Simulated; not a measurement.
**Run report: AlNF, geometry relaxation**

The run: geometry relaxation of AlNF (slab, 3 atoms in the cell). Method and program: DFT PBE+D3(BJ), scalar-relativistic, plane waves, PAW, PAW set soft_1.

The input holds or restrains some coordinates. Forces given for the steps count only the free coordinates.

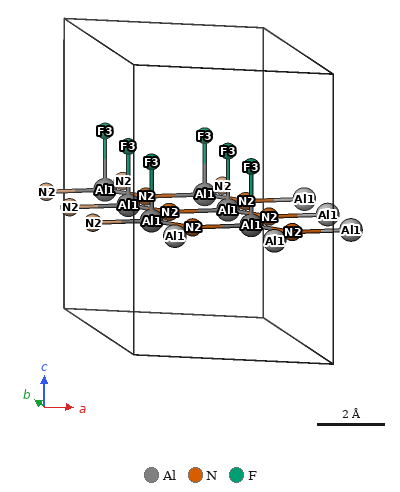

**Figure 1.** The input geometry (ball-and-stick view of the 2 × 3 repeat of the cell, with the vacuum cut short, seen slightly off an axis; neighbours outside the cell are drawn fainter; atoms are numbered from 1 in the order of the input). An atom can appear more than once, as a periodic image.

## The input
```yaml
crystal:
  lattice:
    - [3.121085046, 0.0, 0.0]
    - [-1.560542523, 2.7029389372, 0.0]
    - [0.0, 0.0, 15.5]
  atoms:
    - { symbol: Al, position: [0.3333333333, 0.6666666667, 0.2580645161] }
    - { symbol: "N", position: [0.6666666667, 0.3333333333, 0.2580645161] }
    - { symbol: F, position: [0.3333333333, 0.6666666667, 0.3729032258], spin: 1.0 }
basis:
  ecutwfc: 420
kpoints:
  mp_grid: { grid: [9, 9, 1] }
hamiltonian:
  xc: pbe
  pseudopotentials: { kind: paw, paw: { folder: soft_1 } }
  dispersion: d3bj
scf:
  occupations: { method: gaussian, width: 0.05 }
output:
  forces: true
  eigenvalues: true
  populations: true
magnetization:
  spin_polarized: true
relax:
  adjacent_minimum: "off"
  f_tol: 0.025
  max_steps: 30
  constraints: [{ sites: [] }, { sites: [2], fix: xy }]
efield:
  axis: 3
  dipole_correction: true
  ramp_width: 0.04
```

Run on 1 thread of Arm Neoverse N1, 98 GiB of memory available, shared host.

Run as:
```bash
dft run input.yaml --threads 1 --pin off --max-ram 3072MiB --backend cpu --events-out ev --progress --plain --runs-dir out
```

## The program's output
```
Error: invalid value for `relax.constraints`: `sites: []` names no atom of the resolved cell
```

## Outcome

```csv
quantity,value
outcome,refused by the program
```

## Diagnosis

The program refused the input: “invalid value for `relax.constraints`: `sites: []` names no atom of the resolved cell”

Cost: the PBE+D3(BJ) relaxation behind this (3 atoms in its input) lasted 0.08 s of wall time on one thread of Arm Neoverse N1. The machine was shared with other jobs. The program was a development build.
